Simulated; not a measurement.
## How settings change the result for twisted Ti3C2O2 MXene bilayer, 38.21° (98 atoms)

Aim: see how far forces and energy of twisted Ti3C2O2 MXene bilayer, 38.21° (98 atoms) move when the settings change, and what each change costs. A setting counts as converged where the r.m.s. difference of forces stays under 1 % of the r.m.s. force.

Program: an electronic-structure code. Level of theory: Kohn-Sham DFT, PBE+D4, PAW (set soft_2), plane waves. Results are calculated unless marked as measured.

## Step 1: The structure

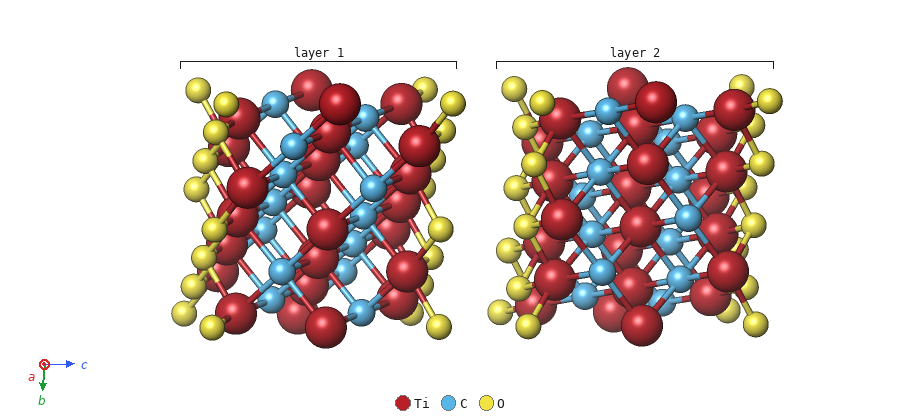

The cell as given, from the side, with the c axis across the page (titanium red, carbon blue, oxygen yellow). Bonds to atoms that aren't drawn are left out. Some periodic images of atoms are drawn too.

The cell holds 98 atoms: 42 Ti, 28 C and 28 O. Cell: a = 8.043 Å, b = 8.043 Å, c = 30.520 Å, α = 90.0°, β = 90.0°, γ = 120.0°. It derives from Ti3C2O2 (Ti3C2O2 MXene). Ti3C2O2 MXene (a = 3.04 Å) under Ti3C2O2 MXene (a = 3.04 Å), bilayer, commensurate cell of 7 unit cells a layer, twist 38.21 deg; facing planes 2.72 Å apart; 14 Å of vacuum; layers as built, displaced by a Gaussian of 0.01 Å. Regions: layer 1, 49 atoms (21 Ti, 14 C and 14 O); layer 2, 49 atoms (21 Ti, 14 C and 14 O). Vacuum lies along c.

Before any run, some limits are plain. The main run has no spin polarisation, so moments on Ti can't form in it, and no Hubbard term.

## Step 2: Plane-wave single point

This run is the reference for what follows, at a cutoff of 420 eV.

Contents of input.yaml:

```yaml
crystal:
  lattice:
    - [8.0431, 0.0, 0.0]
    - [-4.02155, 6.96553, 0.0]
    - [0.0, 0.0, 30.52]
  atoms:
    - { symbol: Ti, position: [0.00138, 0.00064, 0.34263] }
    - { symbol: C, position: [0.19061, 0.23788, 0.38366] }
    - { symbol: C, position: [0.23942, 0.04714, 0.30038] }
    - { symbol: Ti, position: [0.23946, 0.04929, 0.42588] }
    - { symbol: Ti, position: [0.1903, 0.2371, 0.25841] }
    - { symbol: O, position: [0.99902, 0.00089, 0.45527] }
    - { symbol: O, position: [0.999, 0.9984, 0.22963] }
    - { symbol: Ti, position: [0.14343, 0.42887, 0.34301] }
    - { symbol: C, position: [0.33414, 0.66779, 0.38371] }
    - { symbol: C, position: [0.382, 0.47806, 0.3003] }
    - { symbol: Ti, position: [0.38245, 0.4791, 0.42628] }
    - { symbol: Ti, position: [0.33308, 0.66817, 0.25818] }
    - { symbol: O, position: [0.14127, 0.43047, 0.45552] }
    - { symbol: O, position: [0.14595, 0.43251, 0.22983] }
    - { symbol: Ti, position: [0.28339, 0.85572, 0.34276] }
    - { symbol: C, position: [0.47882, 0.09595, 0.38414] }
    - { symbol: C, position: [0.52452, 0.90556, 0.30048] }
    - { symbol: Ti, position: [0.52399, 0.90471, 0.42577] }
    - { symbol: Ti, position: [0.47421, 0.0956, 0.25883] }
    - { symbol: O, position: [0.28592, 0.85711, 0.45539] }
    - { symbol: O, position: [0.28573, 0.85945, 0.22907] }
    - { symbol: Ti, position: [0.4282, 0.28699, 0.34232] }
    - { symbol: C, position: [0.61977, 0.52478, 0.38424] }
    - { symbol: C, position: [0.66879, 0.33484, 0.30052] }
    - { symbol: Ti, position: [0.66693, 0.33416, 0.42682] }
    - { symbol: Ti, position: [0.61785, 0.52445, 0.25901] }
    - { symbol: O, position: [0.42814, 0.28705, 0.45548] }
    - { symbol: O, position: [0.42926, 0.28771, 0.22875] }
    - { symbol: Ti, position: [0.57283, 0.71561, 0.34283] }
    - { symbol: C, position: [0.76348, 0.95056, 0.38409] }
    - { symbol: C, position: [0.80832, 0.76117, 0.30121] }
    - { symbol: Ti, position: [0.81085, 0.76356, 0.42565] }
    - { symbol: Ti, position: [0.76086, 0.95156, 0.2592] }
    - { symbol: O, position: [0.57128, 0.71496, 0.45515] }
    - { symbol: O, position: [0.5725, 0.71208, 0.22934] }
    - { symbol: Ti, position: [0.71655, 0.14412, 0.34278] }
    - { symbol: C, position: [0.90761, 0.38401, 0.38415] }
    - { symbol: C, position: [0.95443, 0.19114, 0.30096] }
    - { symbol: Ti, position: [0.95522, 0.19331, 0.42591] }
    - { symbol: Ti, position: [0.90427, 0.37836, 0.25888] }
    - { symbol: O, position: [0.71368, 0.13991, 0.45539] }
    - { symbol: O, position: [0.71571, 0.14159, 0.22916] }
    - { symbol: Ti, position: [0.85618, 0.57001, 0.3424] }
    - { symbol: C, position: [0.05135, 0.8116, 0.38424] }
    - { symbol: C, position: [0.09457, 0.6205, 0.30063] }
    - { symbol: Ti, position: [0.09381, 0.61856, 0.4262] }
    - { symbol: Ti, position: [0.04527, 0.80624, 0.25933] }
    - { symbol: O, position: [0.85889, 0.57294, 0.45496] }
    - { symbol: O, position: [0.85626, 0.56905, 0.2299] }
    - { symbol: Ti, position: [0.85616, 0.28514, 0.6572] }
    - { symbol: C, position: [0.62016, 0.09529, 0.69848] }
    - { symbol: C, position: [0.66601, 0.33175, 0.61591] }
    - { symbol: Ti, position: [0.66637, 0.33255, 0.74145] }
    - { symbol: Ti, position: [0.61791, 0.09463, 0.57398] }
    - { symbol: O, position: [0.85706, 0.28655, 0.77052] }
    - { symbol: O, position: [0.85432, 0.28422, 0.54405] }
    - { symbol: Ti, position: [0.71567, 0.5735, 0.65798] }
    - { symbol: C, position: [0.47873, 0.38001, 0.69911] }
    - { symbol: C, position: [0.52536, 0.61928, 0.61584] }
    - { symbol: Ti, position: [0.5226, 0.61912, 0.74065] }
    - { symbol: Ti, position: [0.47812, 0.38189, 0.57429] }
    - { symbol: O, position: [0.71432, 0.57141, 0.77048] }
    - { symbol: O, position: [0.71516, 0.57172, 0.54414] }
    - { symbol: Ti, position: [0.42939, 0.14379, 0.65731] }
    - { symbol: C, position: [0.18923, 0.94909, 0.69949] }
    - { symbol: C, position: [0.23635, 0.18876, 0.61602] }
    - { symbol: Ti, position: [0.23898, 0.19055, 0.74116] }
    - { symbol: Ti, position: [0.19015, 0.95608, 0.57386] }
    - { symbol: O, position: [0.42633, 0.14153, 0.77116] }
    - { symbol: O, position: [0.43236, 0.14445, 0.54493] }
    - { symbol: Ti, position: [0.57305, 0.85806, 0.65784] }
    - { symbol: C, position: [0.33258, 0.66729, 0.69912] }
    - { symbol: C, position: [0.37962, 0.90588, 0.61668] }
    - { symbol: Ti, position: [0.38282, 0.90457, 0.74147] }
    - { symbol: Ti, position: [0.33249, 0.6674, 0.57403] }
    - { symbol: O, position: [0.56908, 0.85815, 0.77074] }
    - { symbol: O, position: [0.57382, 0.8584, 0.54494] }
    - { symbol: Ti, position: [0.2844, 0.42776, 0.65769] }
    [... 14 atom lines left out ...]
    - { symbol: C, position: [0.90628, 0.52562, 0.6995] }
    - { symbol: C, position: [0.95132, 0.76232, 0.61601] }
    - { symbol: Ti, position: [0.95274, 0.7629, 0.7409] }
    - { symbol: Ti, position: [0.9058, 0.52813, 0.57357] }
    - { symbol: O, position: [0.14349, 0.7154, 0.77065] }
    - { symbol: O, position: [0.14209, 0.71507, 0.54477] }
kpoints:
  mp_grid: { grid: [2, 2, 1] }
hamiltonian:
  xc: pbe
  dispersion: d4
scf:
  occupations: { method: fermi_dirac, width: 0.05 }
output:
  forces: true
  populations: true
  dos:
    method: { smearing: { sigma: 0.08 } }
    de: 0.1
    projected:
      site_lists:
        C: [C]
        O: [O]
        Ti: [Ti]
        layer_1: [0, 1, 2, 3, 4, 5, 6, 7, 8, 9, 10, 11, 12, 13, 14, 15, 16, 17, 18, 19, 20, 21, 22, 23, 24, 25, 26, 27, 28, 29, 30, 31, 32, 33, 34, 35, 36, 37, 38, 39, 40, 41, 42, 43, 44, 45, 46, 47, 48]
        layer_2: [49, 50, 51, 52, 53, 54, 55, 56, 57, 58, 59, 60, 61, 62, 63, 64, 65, 66, 67, 68, 69, 70, 71, 72, 73, 74, 75, 76, 77, 78, 79, 80, 81, 82, 83, 84, 85, 86, 87, 88, 89, 90, 91, 92, 93, 94, 95, 96, 97]
  eigenvalues: true
  write_density: true
  write_potential: true
  volumetric_format: npy
```

The run is started by

```
> dft run input.yaml --threads 4 --pin off --max-ram 8192MiB --backend cpu --events-out ev --progress --plain --runs-dir out
```

Numbers of over 12 decimals in the logs are rounded to 6 here.

The program printed:

```text
Engine: dft, x86_64-unknown-linux-gnu
Pseudopotentials: kind: paw
Pseudopotential: Ti, paw, valence charge 12, recommended cutoff 420 eV (normal), Ti.paw
Pseudopotential: C, paw, valence charge 4, recommended cutoff 420 eV (normal), C.paw
Pseudopotential: O, paw, valence charge 6, recommended cutoff 420 eV (normal), O.paw
[... 5 lines on functional and potentials left out ...]
Crystal: 98 atoms, lattice volume = 1709.866 Å³
Basis set: ecut = 420 eV, 33491 PW (Γ), exchange–correlation on 108×108×432 points (8 copies of the dense FFT grid, shifted against one another)
Bands: 490, of which v1, the nominal top of the filled ones, is band 392 counted from 1 (391 counted from 0)
Symmetry: 1 space group operations
Space group: P1 (ITA 1), of the structure as read, at distance tolerance 1.2e-4 Å
k-points: 4
[... 7 lines on functional and potentials left out ...]
Initial density: superposition of atomic densities (neutral atoms: chi_scale 0, normalization atom), corrected by the library's trained network
Initial wavefunctions: pseudopotential atomic-orbital guess
Functional: x = pbe(κ = 0.804, μ = 0.219515), c = pbe(β = 0.066725)
SCF iter   1: F=—  HF=-128017.795618 eV  |F-HF|=—  |Δ(HF+E_count)|=         —  Δρ=6.51e-3  dr2=3.29e0  ethr=1.77e-3  ⟨swp⟩=6.0  Hψ=8095  notcnv=0  defer=116
preconditioner: auto → LDOS  [insulator: Δε(μ)=0.382 eV  Ē_g=8.178 eV  σ=0.050 eV  W_gap=0.63  n_scr=376 (ndim 8)  ℏωp=19.0 eV  f_vac=0.398  D(μ)=14.14/eV (n_scr^D=64)  ε∞_Penn≈6.4  β→1.0]
SCF iter   2: F=—  HF=-128017.834691 eV  |F-HF|=—  |Δ(HF+E_count)|=   3.91e-2  Δρ=7.49e-3  dr2=3.12e0  ethr=4.19e-4  ⟨swp⟩=3.0  Hψ=2773  notcnv=0  defer=248
SCF iter   3: F=—  HF=-128017.504827 eV  |F-HF|=—  |Δ(HF+E_count)|=   3.30e-1  Δρ=1.33e-3  dr2=4.28e-2  ethr=3.98e-4  ⟨swp⟩=3.5  Hψ=2401  notcnv=0  defer=248
SCF iter   4: F=—  HF=-128017.506757 eV  |F-HF|=—  |Δ(HF+E_count)|=   1.93e-3  Δρ=5.65e-4  dr2=6.83e-3  ethr=5.45e-6  ⟨swp⟩=2.8  Hψ=3409  notcnv=0  defer=249
SCF iter   5: F=—  HF=-128017.507612 eV  |F-HF|=—  |Δ(HF+E_count)|=   8.56e-4  Δρ=2.02e-4  dr2=1.14e-3  ethr=8.71e-7  ⟨swp⟩=2.2  Hψ=2525  notcnv=0  defer=249
SCF iter   6: F=—  HF=-128017.507753 eV  |F-HF|=—  |Δ(HF+E_count)|=   1.41e-4  Δρ=6.20e-5  dr2=5.92e-5  ethr=1.45e-7  ⟨swp⟩=3.0  Hψ=2541  notcnv=0  defer=249
SCF iter   7: F=—  HF=-128017.509632 eV  |F-HF|=—  |Δ(HF+E_count)|=   1.88e-3  Δρ=3.70e-5  dr2=3.22e-5  ethr=7.55e-9  ⟨swp⟩=3.0  Hψ=3941  notcnv=0  defer=249
SCF iter   8: F=—  HF=-128017.509640 eV  |F-HF|=—  |Δ(HF+E_count)|=   7.48e-6  Δρ=1.17e-5  dr2=2.66e-6  ethr=4.11e-9  ⟨swp⟩=2.0  Hψ=2459  notcnv=0  defer=249
SCF iter   9: F=—  HF=-128017.509643 eV  |F-HF|=—  |Δ(HF+E_count)|=   3.13e-6  Δρ=3.36e-6  dr2=1.80e-7  ethr=3.39e-10  ⟨swp⟩=2.0  Hψ=3111  notcnv=0  defer=249
SCF iter  10: F=-128017.509644 eV  HF=-128017.509644 eV  |F-HF|=9.03e-8  |Δ(HF+E_count)|=   7.45e-7  Δρ=1.26e-6  dr2=2.74e-8  ethr=1.28e-11  ⟨swp⟩=20.2  Hψ=16975  notcnv=0
SCF 1 converged in 10 iterations: F = -128017.509644 eV  dr2 = 2.74e-8
  greatest PAW one-centre occupation: 0.999 electrons in one spin orbital (limit 2), on the Ti atom at site 53 (counted from 0), in its partial waves of l = 0
WARN: The output density's exchange-correlation potential varies sharply where the density is thin. Do not read a vacuum level from v_tot or v_xc, or from such a field of the output density. On a cell that repeats whose density bears no net charge and no dipole along the vacuum's axis use v_es (v_loc + v_h of the components); [...]
SCF converged after 10 iterations
Free energy (F): -128017.509644 eV
Harris-Foulkes:  -128017.509644 eV  (|F-HF|=9.03e-8)
Internal energy: -128017.405759 eV  (E = F + TS)
E sigma→0 (E₀):  -128017.457701 eV
Entropy (-TS):   -0.103884 eV (-1.060 meV/atom)
Fermi energy:    5.167414 eV
--- Per-component energies (eV) ---
  E_band       = -11955.617084
  E_kinetic    = 18863.064988
  E_local      = -821929.686916  (includes V_loc(G=0)·N_el)
  E_nonlocal   = 2276.708693
  E_hartree    = 403293.032176
  E_xc         = -7573.390661
  E_vxc        = -9517.655979  (∫ρ·V_xc dr)
  E_paw        = -51118.011209  (= ΣΔE_a)
  E_vpaw       = -8234.167728  (= ΣTr[D̂ρ^β])
  E_aug_tail   = 0.075456  (compensation charges beyond the density's cutoff)
  E_ewald      = 328191.859627
  E_disp       = -21.057914  (pairwise vdW)
  E_smearing   = -0.103884  (= −TS)
  E_closure    = 0.000000  (closes the sum)
  Σ components = -128017.509644   (vs F -128017.509644, Δ=0.00e0)
--- Forces (eV/Å), atoms counted from 1 ---
  atom   1  Ti    -0.02034768    -0.08832803    -0.14881018
  atom   2  C      0.03052440     0.17259420    -0.33735167
  atom   3  C     -0.17054557     0.15164305     0.79152316
  atom   4  Ti     0.04086971    -0.19327977     0.26638668
  atom   5  Ti     0.03617297     0.03378548    -0.19742913
  atom   6  O      0.15872586     0.05938811    -0.07745830
  atom   7  O      0.01954937     0.08924722    -0.08741135
  atom   8  Ti     0.06745322     0.11456420    -0.40953481
  atom   9  C     -0.00177096    -0.11537051    -0.38670772
  atom  10  C     -0.04295721    -0.15691117     0.90413055
  atom  11  Ti     0.03571972    -0.05030836     0.12783896
  atom  12  Ti     0.11556615     0.05478568    -0.03869681
  atom  13  O      0.19843876    -0.10547757     0.06580402
  atom  14  O     -0.07512947    -0.30821765    -0.31632774
[...]
atom  97  O      0.03880418    -0.07967591     0.13778848
  atom  98  O      0.09931354    -0.00937775    -0.15414645
  max |Σ_I F_I| component: 4.45e-5 eV/Å
--- Band table (eV) ---
  k-point 0: bands = ["-52.3351", "-52.3086", "-52.2978", "-52.2977", [... 474 levels ...], "7.8686", "7.8839", "7.9361", "7.9384", "7.9433", "7.9519", "7.9607", "7.9706", "7.9754", "7.9794", "7.9809", "7.9889"]
[...]
--- Löwdin populations: 98 sites ---
  site symbol       q [e]
     0     Ti     11.1419
     1      C      4.8504
     2      C      4.8493
[...]
97      O      6.6023
  spilling = 0.003375 (of n_electrons = 784.000000)
```

Wall time 96 s (4 threads of Intel Xeon 6975P-C (Granite Rapids), shared host); peak memory 5.6 GiB; 6 min of CPU time.

Reading the cycles: dr2 is the Hartree energy of the density residual (eV), the measure of convergence; HF is the Harris–Foulkes estimate of the energy, which meets the free energy F at convergence.

The program notes that it cut back its work space to fit the memory limit and the exchange-correlation potential is rough where the density is thin.

The run gave:

| Property | Result |
| --- | --- |
| free energy | -128017.5096 eV |
| free energy per atom | -1306.3011 eV/atom |
| SCF cycles | 10 |
| r.m.s. force component | 0.25 eV/Å |
| longest force | 0.9186 eV/Å |
| Fermi energy | 5.167 eV |
| levels partly filled by over 2 per cent | 7 |
| potential in mid-vacuum, over the Fermi level | 6.013 eV |
| potential 4.5 Å over the upper face | 6.015 eV |
| potential 4.5 Å under the lower face | 6.011 eV |
| spilling of the projection | 0.003375 |

The r.m.s. force component of 0.25 eV/Å sets the scale for the differences below.

## Step 3: Accuracy high

The program's preset is set to high. The cutoff stays at 420 eV, so this doesn't test the plane-wave basis.

input.yaml, as its differences from that of step 2:

```diff
@@ -18,3 +18,3 @@
   dos:
-    method: { smearing: { sigma: 0.08 } }
+    method: { smearing: { sigma: 0.15 } }
     de: 0.1
@@ -28,4 +28,2 @@
   eigenvalues: true
-  write_density: true
-  write_potential: true
-  volumetric_format: npy
+accuracy: high
```

The program printed:

```text
[...]
Crystal: 98 atoms, lattice volume = 1709.866 Å³
Basis set: ecut = 420 eV, 33491 PW (Γ), exchange–correlation on 128×128×480 points (8 copies of the dense FFT grid, shifted against one another)
Bands: 490, of which v1, the nominal top of the filled ones, is band 392 counted from 1 (391 counted from 0)
Symmetry: 1 space group operations
[...]
k-points: 4
[...]
SCF iter   1: F=—  HF=-128017.795454 eV  |F-HF|=—  |Δ(HF+E_count)|=         —  Δρ=6.51e-3  dr2=3.29e0  ethr=1.77e-3  ⟨swp⟩=6.0  Hψ=8095  notcnv=0  defer=116
[...]
SCF iter   9: F=—  HF=-128017.509643 eV  |F-HF|=—  |Δ(HF+E_count)|=   2.65e-6  Δρ=3.17e-6  dr2=1.71e-7  ethr=2.73e-10  ⟨swp⟩=2.2  Hψ=3137  notcnv=0  defer=249
SCF iter  10: F=-128017.509644 eV  HF=-128017.509644 eV  |F-HF|=9.76e-8  |Δ(HF+E_count)|=   5.82e-7  Δρ=1.11e-6  dr2=2.32e-8  ethr=1.28e-11  ⟨swp⟩=14.0  Hψ=9082  notcnv=0
SCF 1 converged in 10 iterations: F = -128017.509644 eV  dr2 = 2.32e-8
[...]
SCF converged after 10 iterations
Free energy (F): -128017.509644 eV
[...]
Internal energy: -128017.405759 eV  (E = F + TS)
E sigma→0 (E₀):  -128017.457701 eV
Entropy (-TS):   -0.103884 eV (-1.060 meV/atom)
Fermi energy:    5.167416 eV
[...]
Σ components = -128017.509644   (vs F -128017.509644, Δ=0.00e0)
--- Forces (eV/Å), atoms counted from 1 ---
  atom   1  Ti    -0.02034785    -0.08832844    -0.14881792
  atom   2  C      0.03052498     0.17259511    -0.33735086
  atom   3  C     -0.17054219     0.15164214     0.79152894
  atom   4  Ti     0.04086880    -0.19328020     0.26639029
[...]
atom  98  O      0.09931211    -0.00937811    -0.15414695
  max |Σ_I F_I| component: 2.60e-5 eV/Å
--- Band table (eV) ---
[...]
--- Löwdin populations: 98 sites ---
  site symbol       q [e]
     0     Ti     11.1419
     1      C      4.8504
     2      C      4.8493
[...]
97      O      6.6023
  spilling = 0.003375 (of n_electrons = 784.000000)
```

It took 90 s on 4 threads; peak memory 5.7 GiB; 5.6 min of CPU time.

Forces differ from the reference by 0.002 meV/Å r.m.s., 9.0e-4 % of their size.

## Step 4: Functional RPBE+D4

This functional strengthens the gradient correction of exchange, which tends to weaken binding against PBE. Besides, the parameters of the dispersion term change with the functional.

This step: Kohn-Sham DFT, RPBE+D4, PAW (set soft_2), plane waves.

input.yaml, as its differences from that of step 3:

```diff
@@ -10,3 +10,3 @@
 hamiltonian:
-  xc: pbe
+  xc: rpbe
   dispersion: d4
@@ -18,3 +18,3 @@
   dos:
-    method: { smearing: { sigma: 0.15 } }
+    method: { smearing: { sigma: 0.08 } }
     de: 0.1
@@ -28,2 +28 @@
   eigenvalues: true
-accuracy: high
```

The program printed:

```text
[...]
Crystal: 98 atoms, lattice volume = 1709.866 Å³
Basis set: ecut = 420 eV, 33491 PW (Γ), exchange–correlation on 108×108×432 points (8 copies of the dense FFT grid, shifted against one another)
Bands: 490, of which v1, the nominal top of the filled ones, is band 392 counted from 1 (391 counted from 0)
Symmetry: 1 space group operations
[...]
k-points: 4
[...]
SCF iter   1: F=—  HF=-128308.320296 eV  |F-HF|=—  |Δ(HF+E_count)|=         —  Δρ=7.16e-3  dr2=3.31e0  ethr=1.77e-3  ⟨swp⟩=6.0  Hψ=8095  notcnv=0  defer=116
[...]
SCF iter   9: F=—  HF=-128308.044092 eV  |F-HF|=—  |Δ(HF+E_count)|=   2.35e-6  Δρ=3.00e-6  dr2=1.09e-7  ethr=1.98e-10  ⟨swp⟩=2.2  Hψ=2580  notcnv=0  defer=254
SCF iter  10: F=-128308.044093 eV  HF=-128308.044093 eV  |F-HF|=1.65e-7  |Δ(HF+E_count)|=   3.64e-7  Δρ=1.39e-6  dr2=3.81e-8  ethr=1.28e-11  ⟨swp⟩=14.0  Hψ=8953  notcnv=0
SCF 1 converged in 10 iterations: F = -128308.044093 eV  dr2 = 3.81e-8
[...]
SCF converged after 10 iterations
Free energy (F): -128308.044093 eV
[...]
Internal energy: -128307.939179 eV  (E = F + TS)
E sigma→0 (E₀):  -128307.991636 eV
Entropy (-TS):   -0.104914 eV (-1.071 meV/atom)
Fermi energy:    5.321279 eV
[...]
Σ components = -128308.044093   (vs F -128308.044093, Δ=0.00e0)
--- Forces (eV/Å), atoms counted from 1 ---
  atom   1  Ti    -0.02094202    -0.09073500    -0.14977960
  atom   2  C      0.02872982     0.17304742    -0.35623131
  atom   3  C     -0.17193027     0.15241264     0.81362319
  atom   4  Ti     0.04070380    -0.19603272     0.22171936
[...]
atom  98  O      0.09738364    -0.01021805    -0.18930905
  max |Σ_I F_I| component: 4.23e-5 eV/Å
--- Band table (eV) ---
[...]
--- Löwdin populations: 98 sites ---
  site symbol       q [e]
     0     Ti     11.1336
     1      C      4.8580
     2      C      4.8569
[...]
97      O      6.6106
  spilling = 0.003393 (of n_electrons = 784.000000)
```

The job ended after 88 s (4 threads; peak memory 5.6 GiB; 5.5 min of CPU time).

Forces differ from the reference by 22 meV/Å r.m.s., 8.9 % of their size.

(Continued in part 2 of 3.)

[Logs are printed without paths, hosts, clocks, repeated set-up lines and the standing remarks that a program may print on its own settings, such as how far it seeks lower states.]

[Hosts, paths, dates, database ids (printed as entryN), source tags and the programs' standing remarks are cut or masked in the printed files.]
